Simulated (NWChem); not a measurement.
Run report: SnH$_{2}$F, single-point calculation (part 1 of 3)

System: SnH$_{2}$F, multiplicity 4.
Method: HF/def2-TZVPP, UHF, core potentials def2-TZVPP (NWChem 7.3.0).

The geometry is that of the parent species in another charge or spin state. The geometry comes from this level: PBE0-D4/def2-TZVP.

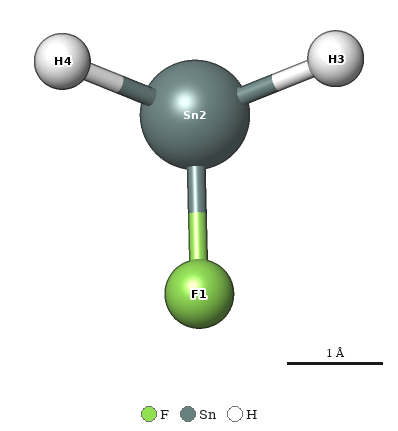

Fig. 1: The structure as given in the input (ball-and-stick view, seen on its broad side; atoms are numbered from 1 in the order of the input). Sticks mark near contacts. Bond lengths as drawn: F–Sn 1.93 Å and H–Sn 1.73 Å.

## The input
```
start input
memory 2200 mb

geometry units angstroms noautosym nocenter noautoz
F     -1.552600    -0.190000     0.640700
Sn     0.028300    -0.242200    -0.468300
H      1.184100    -1.054400     0.524100
H      0.395700     1.426200    -0.716700
end

basis spherical bse
* library def2-TZVPP
end

ecp bse
Sn library def2-TZVPP
end

scf
nopen 3
uhf
thresh 1e-08
maxiter 80
end

task scf energy
```

Run on 1 thread of Intel Xeon (Granite Rapids), 32 GiB of memory available, shared host.

Run as:
```bash
nwchem input.nw > input.out
```

## Log
```
Northwest Computational Chemistry Package (NWChem) 7.3.0
             --------------------------------------------------------

           Job information
           ---------------

    nwchem branch   = 7.3.0
    use scalapack   = T
    input           = input.nw
    prefix          = input.
    data base       = ./input.db
    status          = startup
    nproc           =        1

           Memory information
           ------------------

    heap     =     72089594 doubles =      550.0 Mbytes
    stack    =     72089599 doubles =      550.0 Mbytes
    global   =    144179200 doubles =     1100.0 Mbytes (distinct from heap & stack)
    total    =    288358393 doubles =     2200.0 Mbytes
    verify   = yes
    hardfail = no

           Directory information
           ---------------------

  0 permanent = .
  0 scratch   = .

                                NWChem Input Module
                                -------------------

 Scaling coordinates for geometry "geometry" by  1.889725989
 (inverse scale =  0.529177249)

                             Geometry "geometry" -> ""
                             -------------------------

 Output coordinates in angstroms (scale by  1.889725989 to convert to a.u.)

  No.       Tag          Charge          X              Y              Z
 ---- ---------------- ---------- -------------- -------------- --------------
    1 F                    9.0000    -1.55260000    -0.19000000     0.64070000
    2 Sn                  50.0000     0.02830000    -0.24220000    -0.46830000
    3 H                    1.0000     1.18410000    -1.05440000     0.52410000
    4 H                    1.0000     0.39570000     1.42620000    -0.71670000

      Atomic Mass
      -----------

      F                 18.998400
      Sn               117.901800
      H                  1.007825

 Effective nuclear repulsion energy (a.u.)     157.4207822555

            Nuclear Dipole moment (a.u.)
            ----------------------------
        X                 Y               Z
 ---------------- ---------------- ----------------
   -20.7465457382   -25.4134130396   -33.7151682801

            XYZ format geometry
            -------------------
     4
 geometry
 F                    -1.55260000    -0.19000000     0.64070000
 Sn                    0.02830000    -0.24220000    -0.46830000
 H                     1.18410000    -1.05440000     0.52410000
 H                     0.39570000     1.42620000    -0.71670000

 ==============================================================================
                                internuclear distances
 ------------------------------------------------------------------------------
       center one      |      center two      | atomic units |  angstroms
 ------------------------------------------------------------------------------
    2 Sn               |   1 F                |     3.65057  |     1.93180
    3 H                |   2 Sn               |     3.26239  |     1.72638
    4 H                |   2 Sn               |     3.26231  |     1.72634
 ------------------------------------------------------------------------------
                         number of included internuclear distances:          3
 ==============================================================================

 ==============================================================================
                                 internuclear angles
 ------------------------------------------------------------------------------
        center 1       |       center 2       |       center 3       |  degrees
 ------------------------------------------------------------------------------
    1 F                |   2 Sn               |   3 H                |   103.33
    1 F                |   2 Sn               |   4 H                |   103.34
    3 H                |   2 Sn               |   4 H                |   113.26
 ------------------------------------------------------------------------------
                            number of included internuclear angles:          3
 ==============================================================================

 Summary of "ao basis" -> "" (spherical)
 ------------------------------------------------------------------------------
       Tag                 Description            Shells   Functions and Types
 ---------------- ------------------------------  ------  ---------------------
 *                         def2-TZVPP                 on all atoms

                 ECP       "ecp basis" -> "" (cartesian)
                -----
  [basis functions not shown]

                      Basis "ao basis" -> "ao basis" (spherical)
                      -----
  [basis functions not shown]

 Summary of "ao basis" -> "ao basis" (spherical)
 ------------------------------------------------------------------------------
       Tag                 Description            Shells   Functions and Types
 ---------------- ------------------------------  ------  ---------------------
 F                         def2-TZVPP               11       31   5s3p2d1f
 Sn                        def2-TZVPP               16       50   6s5p3d2f
 H                         def2-TZVPP                6       14   3s2p1d

                                 NWChem SCF Module
                                 -----------------

  ao basis        = "ao basis"
  functions       =   109
  atoms           =     4
  alpha electrons =    18
  beta  electrons =    15
  charge          =   0.00
  wavefunction    = UHF
  input vectors   = atomic
  output vectors  = ./input.movecs
  use symmetry    = F
  symmetry adapt  = F

 Summary of "ao basis" -> "ao basis" (spherical)
 ------------------------------------------------------------------------------
       Tag                 Description            Shells   Functions and Types
 ---------------- ------------------------------  ------  ---------------------
 F                         def2-TZVPP               11       31   5s3p2d1f
 Sn                        def2-TZVPP               16       50   6s5p3d2f
 H                         def2-TZVPP                6       14   3s2p1d

 Forming initial guess at       0.1s

      Superposition of Atomic Density Guess
      -------------------------------------

 Sum of atomic energies:        -349.52980047

      Non-variational initial energy
      ------------------------------

 Total energy =    -313.682316
 1-e energy   =    -658.078053
 2-e energy   =     273.170771
 HOMO         =      -0.158436
 LUMO         =       0.003613

 Starting SCF solution at       0.5s

 ----------------------------------------------
         Quadratically convergent UHF

 Convergence threshold     :          1.000E-08
 Maximum no. of iterations :           80
 Integral*density screening:          1.000E-10
 ----------------------------------------------

              iter       energy          gnorm     gmax       time
             ----- ------------------- --------- --------- --------
                 1     -313.6374142269  8.39D-01  1.40D-01      1.6
                 2     -313.7247896943  2.61D-01  6.07D-02      3.9
                 3     -313.7493806659  2.92D-02  1.04D-02      8.8
                 4     -313.7508681359  1.93D-02  3.61D-03     15.9
                 5     -313.7509763718  4.01D-04  1.71D-04     23.8
  ga_iter_lsolve: convergence stagnant ... aborting solve
                 6     -313.7509767318  3.66D-06  6.91D-07     37.3
  ga_iter_lsolve: convergence stagnant ... aborting solve
                 7     -313.7509767318  6.36D-09  3.85D-09     55.4

       Final UHF  results
       ------------------

         Total SCF energy =   -313.750976731815
      One electron energy =   -658.453850845696
      Two electron energy =    273.477907580631
 Nuclear repulsion energy =     71.224966533249

                       Sz =      1.5000
                 Sz(Sz+1) =      3.7500
                      S^2 =      3.8030

        Time for solution =     54.8s

          Final alpha eigenvalues
          -----------------------

              1
    1  -26.2203
    2   -5.9128
    3   -4.1062
    4   -4.1021
    5   -4.0952
    6   -1.5198
    7   -1.3788
    8   -1.3756
    9   -1.3649
   10   -1.3597
   11   -1.3525
   12   -0.7726
   13   -0.6426
   14   -0.6207
   15   -0.5837
   16   -0.5757
   17   -0.3934
   18   -0.1799
   19    0.0748
   20    0.0793
   21    0.1460
   22    0.1504
   23    0.1984
   24    0.2293
   25    0.2623
   26    0.2652
   27    0.2912
   28    0.3424

          Final beta eigenvalues
          ----------------------

              1
    1  -26.2119
    2   -5.9034
    3   -4.0978
    4   -4.0933
    5   -4.0863
    6   -1.4970
    7   -1.3648
    8   -1.3645
    9   -1.3574
   10   -1.3525
   11   -1.3392
   12   -0.6478
   13   -0.5711
   14   -0.5659
   15   -0.4887
   16   -0.1427
   17    0.0042
   18    0.0879
   19    0.1250
   20    0.1375
   21    0.1818
   22    0.2027
   23    0.2419
   24    0.2850
   25    0.3199
   26    0.3390
   27    0.3644
   28    0.3917

                    UHF Final Alpha Molecular Orbital Analysis
                    ------------------------------------------

 Vector    6  Occ=1.000000D+00  E=-1.519762D+00
              MO Center= -1.4D+00, -2.0D-01,  5.0D-01, r^2= 6.3D-01
   Bfn.  Coefficient  Atom+Function         Bfn.  Coefficient  Atom+Function
  ----- ------------  ---------------      ----- ------------  ---------------
     4      0.493830  1 F  s                  3      0.339914  1 F  s
     2     -0.243447  1 F  s                  5      0.208733  1 F  s
    56      0.201782  2 Sn d  1

 Vector    7  Occ=1.000000D+00  E=-1.378751D+00
              MO Center=  3.6D-02, -2.4D-01, -4.6D-01, r^2= 4.2D-01
   Bfn.  Coefficient  Atom+Function         Bfn.  Coefficient  Atom+Function
  ----- ------------  ---------------      ----- ------------  ---------------
    57      0.537012  2 Sn d  2              55      0.390539  2 Sn d  0
    56     -0.388836  2 Sn d  1              53     -0.369283  2 Sn d -2
    54     -0.261006  2 Sn d -1

 Vector    8  Occ=1.000000D+00  E=-1.375639D+00
              MO Center=  1.6D-02, -2.4D-01, -4.6D-01, r^2= 4.4D-01
   Bfn.  Coefficient  Atom+Function         Bfn.  Coefficient  Atom+Function
  ----- ------------  ---------------      ----- ------------  ---------------
    54      0.673508  2 Sn d -1              55      0.356112  2 Sn d  0
    57      0.333987  2 Sn d  2              53      0.318822  2 Sn d -2

 Vector    9  Occ=1.000000D+00  E=-1.364882D+00
              MO Center=  2.9D-02, -2.4D-01, -4.7D-01, r^2= 4.0D-01
   Bfn.  Coefficient  Atom+Function         Bfn.  Coefficient  Atom+Function
  ----- ------------  ---------------      ----- ------------  ---------------
    53      0.584204  2 Sn d -2              54     -0.487678  2 Sn d -1
    55      0.461621  2 Sn d  0

 Vector   10  Occ=1.000000D+00  E=-1.359660D+00
              MO Center=  2.4D-02, -2.4D-01, -4.7D-01, r^2= 4.0D-01
   Bfn.  Coefficient  Atom+Function         Bfn.  Coefficient  Atom+Function
  ----- ------------  ---------------      ----- ------------  ---------------
    55      0.534981  2 Sn d  0              53     -0.470158  2 Sn d -2
    57     -0.396785  2 Sn d  2              56      0.370788  2 Sn d  1

 Vector   11  Occ=1.000000D+00  E=-1.352503D+00
              MO Center= -1.0D-01, -2.4D-01, -3.7D-01, r^2= 7.1D-01
   Bfn.  Coefficient  Atom+Function         Bfn.  Coefficient  Atom+Function
  ----- ------------  ---------------      ----- ------------  ---------------
    56      0.679242  2 Sn d  1              57      0.467370  2 Sn d  2
    54     -0.197798  2 Sn d -1              55     -0.176395  2 Sn d  0
     4     -0.160143  1 F  s

 Vector   12  Occ=1.000000D+00  E=-7.725750D-01
              MO Center=  2.4D-01, -2.9D-02, -1.7D-01, r^2= 2.5D+00
   Bfn.  Coefficient  Atom+Function         Bfn.  Coefficient  Atom+Function
  ----- ------------  ---------------      ----- ------------  ---------------
    36      0.499967  2 Sn s                 33      0.401154  2 Sn s
    34     -0.307160  2 Sn s                 32     -0.253417  2 Sn s
    35     -0.251700  2 Sn s                 83      0.231489  3 H  s
    97      0.231208  4 H  s                 37      0.184375  2 Sn s

 Vector   13  Occ=1.000000D+00  E=-6.426228D-01
              MO Center=  2.7D-01,  4.9D-02, -4.0D-02, r^2= 3.0D+00
   Bfn.  Coefficient  Atom+Function         Bfn.  Coefficient  Atom+Function
  ----- ------------  ---------------      ----- ------------  ---------------
    83      0.314547  3 H  s                 97     -0.314344  4 H  s
    42      0.183207  2 Sn py                 7     -0.153611  1 F  py

 Vector   14  Occ=1.000000D+00  E=-6.206888D-01
              MO Center= -1.1D+00, -1.4D-01,  4.7D-01, r^2= 1.7D+00
   Bfn.  Coefficient  Atom+Function         Bfn.  Coefficient  Atom+Function
  ----- ------------  ---------------      ----- ------------  ---------------
     8      0.357677  1 F  pz                11      0.314562  1 F  pz
     6     -0.204800  1 F  px                14      0.193148  1 F  pz
     9     -0.182928  1 F  px                41     -0.157832  2 Sn px

 Vector   15  Occ=1.000000D+00  E=-5.837347D-01
              MO Center= -1.4D+00, -1.9D-01,  5.5D-01, r^2= 9.2D-01
   Bfn.  Coefficient  Atom+Function         Bfn.  Coefficient  Atom+Function
  ----- ------------  ---------------      ----- ------------  ---------------
     6      0.365202  1 F  px                 9      0.323156  1 F  px
     7      0.212601  1 F  py                12      0.211612  1 F  px
     8      0.193608  1 F  pz                10      0.186365  1 F  py
    11      0.167797  1 F  pz

 Vector   16  Occ=1.000000D+00  E=-5.756646D-01
              MO Center= -1.2D+00, -1.4D-01,  5.0D-01, r^2= 1.7D+00
   Bfn.  Coefficient  Atom+Function         Bfn.  Coefficient  Atom+Function
  ----- ------------  ---------------      ----- ------------  ---------------
     7      0.382894  1 F  py                10      0.335242  1 F  py
    13      0.223706  1 F  py                 8     -0.191459  1 F  pz
    11     -0.167633  1 F  pz

 Vector   17  Occ=1.000000D+00  E=-3.934225D-01
              MO Center= -9.3D-03, -4.5D-01, -8.7D-01, r^2= 2.7D+00
   Bfn.  Coefficient  Atom+Function         Bfn.  Coefficient  Atom+Function
  ----- ------------  ---------------      ----- ------------  ---------------
    37      0.586910  2 Sn s                 36      0.421321  2 Sn s
    33      0.312749  2 Sn s                 49     -0.298014  2 Sn pz
    34     -0.243726  2 Sn s                 43      0.226445  2 Sn pz
    35     -0.219059  2 Sn s                 46     -0.202194  2 Sn pz
    83     -0.200696  3 H  s                 97     -0.200693  4 H  s

 Vector   18  Occ=1.000000D+00  E=-1.799071D-01
              MO Center=  3.5D-01, -2.6D-01, -7.2D-01, r^2= 4.3D+00
   Bfn.  Coefficient  Atom+Function         Bfn.  Coefficient  Atom+Function
  ----- ------------  ---------------      ----- ------------  ---------------
    50      0.505850  2 Sn px                47      0.427811  2 Sn px
    37      0.309952  2 Sn s                 84     -0.264419  3 H  s
    98     -0.264320  4 H  s                 41     -0.239757  2 Sn px
    66      0.210359  2 Sn d  1              44      0.205509  2 Sn px
    67      0.190097  2 Sn d  2              52     -0.166423  2 Sn pz

 Vector   19  Occ=0.000000D+00  E= 7.478638D-02
              MO Center=  3.5D-01, -8.3D-03, -2.1D-01, r^2= 6.4D+00
   Bfn.  Coefficient  Atom+Function         Bfn.  Coefficient  Atom+Function
  ----- ------------  ---------------      ----- ------------  ---------------
    37      1.223928  2 Sn s                 84     -0.890112  3 H  s
    98     -0.887596  4 H  s                 52      0.842811  2 Sn pz
    51      0.472993  2 Sn py                47      0.385756  2 Sn px
    36      0.297290  2 Sn s                 33      0.268989  2 Sn s
    34     -0.213944  2 Sn s                 35     -0.181627  2 Sn s

 Vector   20  Occ=0.000000D+00  E= 7.933184D-02
              MO Center= -3.8D-01, -5.9D-01, -9.0D-01, r^2= 7.0D+00
   Bfn.  Coefficient  Atom+Function         Bfn.  Coefficient  Atom+Function
  ----- ------------  ---------------      ----- ------------  ---------------
    51      1.203999  2 Sn py                84      0.958755  3 H  s
    98     -0.961212  4 H  s                 52     -0.600859  2 Sn pz
    50     -0.382167  2 Sn px                48      0.359318  2 Sn py
    49     -0.179666  2 Sn pz
```

The NWChem run behind this (4 atoms in its input) needed 56 s on one thread of Intel Xeon 6975P-C (Granite Rapids). The machine was shared with other jobs, which can slow a run.
